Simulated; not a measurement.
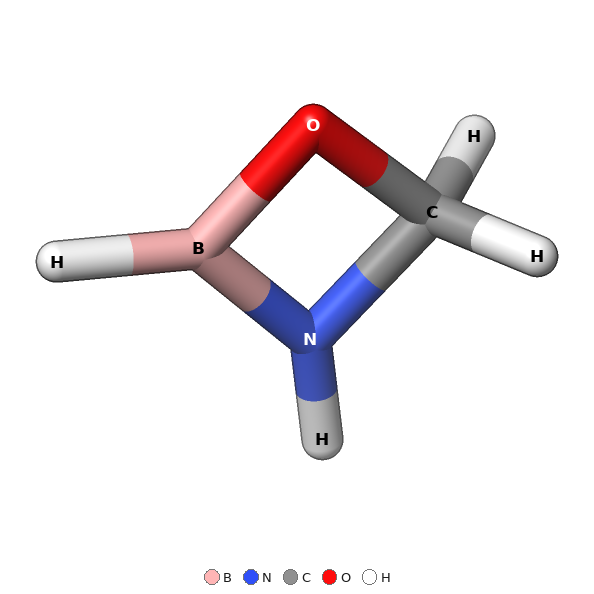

The picture shows the input geometry.

The calculation was set up as follows.

```yaml
crystal:
  periodic: [false, false, false]
  atoms:
    - {symbol: B, position_ang: [-0.537680, 0.681787, -0.717999]}
    - {symbol: N, position_ang: [-0.005943, 0.570207, 0.579730]}
    - {symbol: C, position_ang: [0.399850, -0.763919, 0.196457]}
    - {symbol: O, position_ang: [-0.155680, -0.603671, -1.114450]}
    - {symbol: H, position_ang: [-1.114084, 1.512858, -1.342060]}
    - {symbol: H, position_ang: [0.117805, 1.049084, 1.448959]}
    - {symbol: H, position_ang: [-0.093240, -1.575607, 0.740752]}
    - {symbol: H, position_ang: [1.481272, -0.927738, 0.152709]}
basis:
  gaussian: {orbitals: def2-SVP}
magnetization: {spin_polarized: true, initial_magnetization: 0}
hamiltonian: {xc: {name: r2SCAN}}
md: {timestep: 2 fs, n_steps: 20, ensemble: nvt_langevin, temperature: 300, initial_velocities: maxwell_boltzmann, friction: 0.01, seed: 95}
```

Command:

```sh
dft run in.yaml --threads 2 --pin off --events-out ev --progress --plain --max-ram 4352MiB
```

What the program printed (its end):

```
mean field -5309.19736580 eV, -195.1094044898 hartree, gradient 1.8e-5 eV, S^2 0.000000; 0 other end points of the search recorded, 0 dependent functions left out
the calculation of the forces begins
reference -5309.19737566 eV, -195.1094048522 hartree; 15, 15 occupied and 61, 61 virtual orbitals, 859 factors
md step    19: t =    38.00 fs  T =   153.4 K  F+E_penalty+E_count = -5309.19736580 eV  E_kin = 0.158636 eV  (33 SCF iters)
these checks for a lower state are left out or cut short: starts, cluster_reference, orbital_swaps, neighbouring_geometries, increment
859 factors; their error is unknown
mean field -5309.18237472 eV, -195.1088535780 hartree, gradient 1.9e-5 eV, S^2 0.000000; 0 other end points of the search recorded, 0 dependent functions left out
the calculation of the forces begins
reference -5309.18238458 eV, -195.1088539403 hartree; 15, 15 occupied and 61, 61 virtual orbitals, 859 factors
859 factors; their error is unknown
mean field -5309.18237472 eV, -195.1088535780 hartree, gradient 2.5e-5 eV, S^2 0.000000; 1 other end points of the search recorded, 0 dependent functions left out
the calculation of the forces begins
reference -5309.18238458 eV, -195.1088539403 hartree; 15, 15 occupied and 61, 61 virtual orbitals, 859 factors
md step    20: t =    40.00 fs  T =   139.5 K  F+E_penalty+E_count = -5309.18237472 eV  E_kin = 0.144304 eV  (30 SCF iters)
Total energy: -5309.18238458 eV, -195.1088539403 hartree
Atom 0 at    -0.652955     0.649785    -0.665999 Å, force     1.077382    -1.383840     0.731039 eV/Å
Atom 1 at     0.034252     0.664956     0.593720 Å, force    -0.008100    -0.536029    -1.066464 eV/Å
Atom 2 at     0.536085    -0.680146     0.284399 Å, force    -1.123995     1.324466    -1.282873 eV/Å
Atom 3 at    -0.117408    -0.601327    -1.051997 Å, force     0.140630    -0.125728     0.812182 eV/Å
Atom 4 at    -1.419380     1.313232    -1.272047 Å, force    -0.229772     0.387861    -0.164641 eV/Å
Atom 5 at    -0.108492     1.013564     1.505821 Å, force    -0.140291     0.584421     1.134123 eV/Å
Atom 6 at     0.116353    -1.475385     0.936851 Å, force     0.208951     0.013215    -0.363830 eV/Å
Atom 7 at     1.625988    -0.726250     0.139379 Å, force     0.075194    -0.264366     0.200465 eV/Å
Dipole moment:     0.098559     0.022184     0.546580 e Å
```

Self-consistency was reached.

Time and hardware: the run behind this (8 atoms in its input) needed 49 s of wall time on 2 threads of Arm Neoverse V2. The host was shared, and the program was a development build.
